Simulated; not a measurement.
Cl$_{2}$FHSi···H$_{2}$···H$_{2}$O

```xyz
10

Si   -1.5281    0.8368   -0.0387
H     2.4737   -0.9449   -1.8894
Cl   -1.1254   -0.1064   -1.8042
Cl   -0.0472    2.1789    0.4677
H    -2.8255    1.5569   -0.1161
H     0.2569   -1.1933    1.3455
F    -1.6563   -0.2626    1.1651
H     2.0655   -0.9972   -1.2368
O     1.0900   -0.9797    0.8838
H     1.2963   -0.0886    1.2232
```

Method: RKS PBE-D4/def2-SVP.

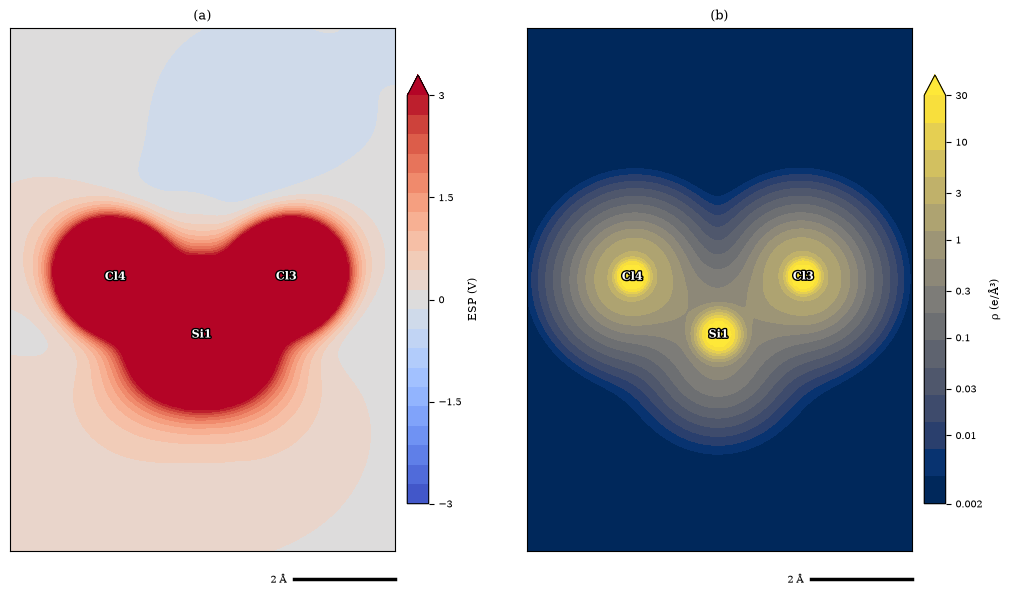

Figure 1. (a) molecular electrostatic potential; (b) electron density on the plane of atoms Cl3, Si1 and Cl4.

Describe what can be read from this map.

Answer.
- The section cuts through Si and Cl sites.
- Si–Cl (2.04 Å): the density is about 0.89 e/Å³ at the midpoint.
- Outside the dense part of the complex the potential is most negative (−0.3 V) near Cl3.

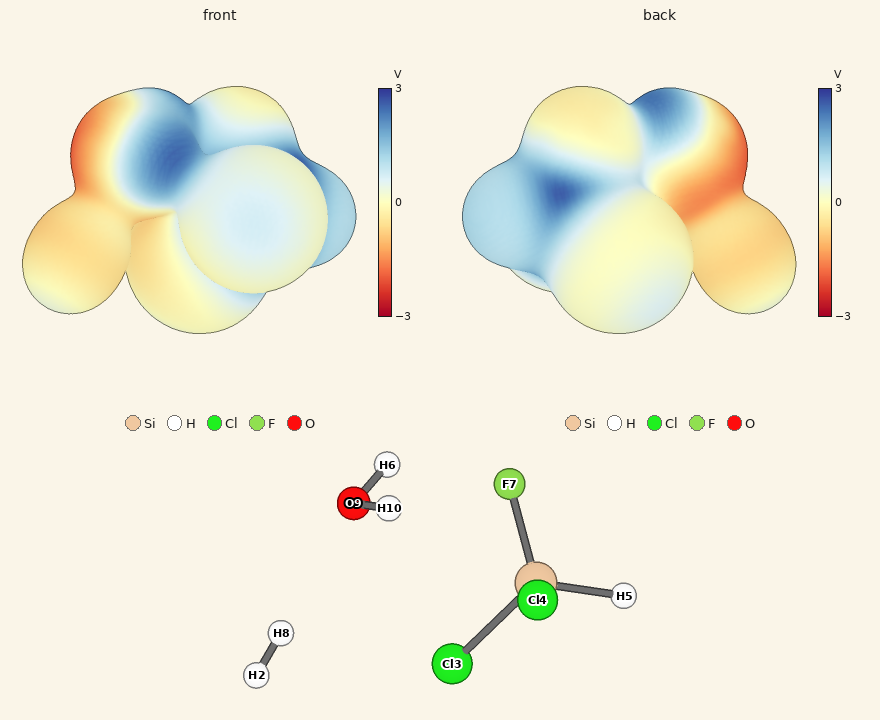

Figure 2. The molecular electrostatic potential painted on the density surface at 0.004 e/bohr³, seen from the front and from behind; the colour scale runs from red (negative) to blue (positive). The bare structure is drawn below in the same view.

Describe the electrostatic potential map.

Answer. The most negative region (about −1.9 V) lies over O9, the most positive (about +2.5 V) over Si1 and H10. Cl3 shows a σ-hole: about +0.6 V at the tip opposite its bond, against about −0.2 V on its flanks. O9 is a likely acceptor of a hydrogen bond.

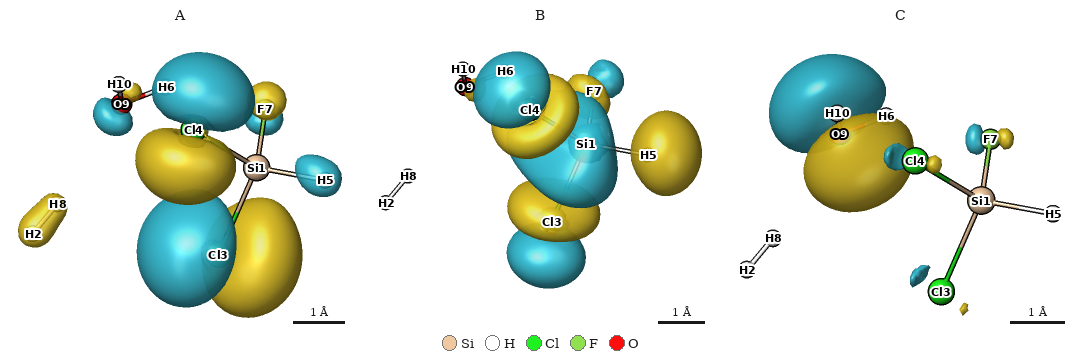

Figure 3. Three frontier orbitals at ±0.1 Å⁻³ᐟ² (yellow and cyan are the two phases), in no order.

Which picture is the HOMO−1, the HOMO and the LUMO?

Answer. A is the HOMO−1 (−8.18 eV). By Hirshfeld shares it lies mainly on Cl3 (about 55 %) and Cl4 (about 30 %). C is the HOMO (−6.62 eV). By Hirshfeld shares it lies mainly on O9 (about 85 %); largely a lone pair of O9. B is the LUMO (−0.89 eV). By Hirshfeld shares it lies mainly on Si1 (about 35 %), Cl4 (about 25 %), Cl3 (about 25 %) and H5 (about 10 %).

What is the HOMO–LUMO gap?

Answer. 5.73 eV between the orbital energies.

Cost: the PBE-D4/def2-SVP relaxation behind this (10 atoms in its input) took 56 s of wall time on 2 threads of Arm Neoverse V1, with a peak memory of 0.15 GiB. The command was `dft run input.yaml --threads 2 --pin off --max-ram 3072MiB --backend cpu --events-out ev --progress --plain --runs-dir out`. The host was shared with other jobs. The program was a development build.
